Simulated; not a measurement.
The neutral thorium atom; electrons: [Rn] 6d1 7s1 7p2 (high spin). Computed with the in-house radial solver: scalar-relativistic Kohn-Sham, r2SCAN, spin-polarised, spherical densities, finite nucleus.

Wanted: the radial spin density.

The curve integrates to 4 unpaired electrons, held by 6d (+1), 7s (+1) and 7p (+2). Its largest value, 1.02 electrons/bohr, lies near r = 3.7 bohr. Regions of the opposite sign are negligible.

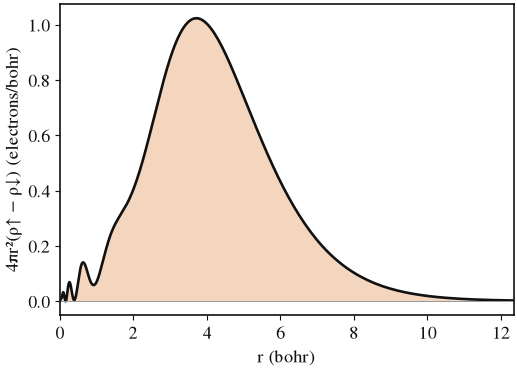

The run behind this took 0.35 s of wall time on one thread (processor not recorded).
